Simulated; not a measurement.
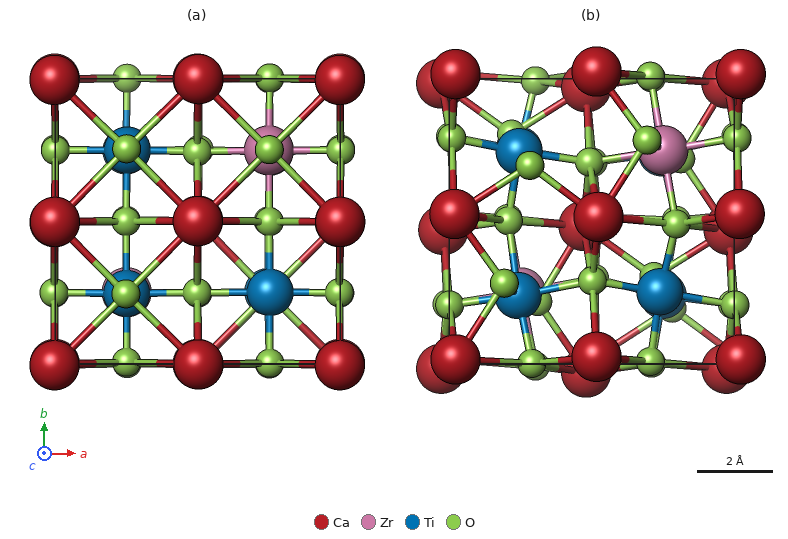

The structure of a defect cell of composition Ca8Zr2Ti6O24 before (left) and after (right) a relaxation, at one scale.

A ball-and-stick model of the cell of the calculation, seen along the c axis.

Level of theory: DFT, PBEsol, PAW, plane waves. Settings: plane-wave cutoff 420 eV; k-point mesh 1 × 1 × 1; mesh shifted by (0.25, 0.25, 0.25); no spin polarisation; atoms relaxed in a fixed cell; force threshold 0.03 eV/Å; at most 80 steps.

Q: What changed between the two?

A: The largest moves, 0.53 Å, are those of O atoms. Largest moves by element: O 0.53 Å, Ca 0.27 Å, Ti 0.13 Å, Zr 0.02 Å. The lattice vectors keep their values. Near-neighbour distances that change, for instance: Ca–O 2.682 → 3.379 Å, Ca–O 2.701 → 3.389 Å, Ca–O 2.739 → 3.408 Å, Ca–O 2.705 → 3.360 Å. Among the angles between lasting bonds that change: Zr–O–Ti 179.5° → 146.4°, Zr–O–Ti 178.5° → 147.0°, Ti–O–Ti 179.1° → 148.7°. The energy falls by 6.106 eV per cell of the calculation in 10 geometry steps. The largest force component goes from 4.5 to 0.027 eV/Å.

Limits of the set-up: the periodic images lie only 7.7 Å apart, so the values are limited by the cell's size.

Cost: the PBEsol relaxation behind this (40 atoms in its input) needed 8.3 s of wall time on one NVIDIA GB300 GPU, with 8 threads of Arm Neoverse V2. The command was `dft run in.yaml --threads 8 --pin off --max-ram 118750MiB --runs-dir r --events-out ev --progress --plain --backend cuda --devices 0,`. The host was shared with other jobs. The program was a development build.
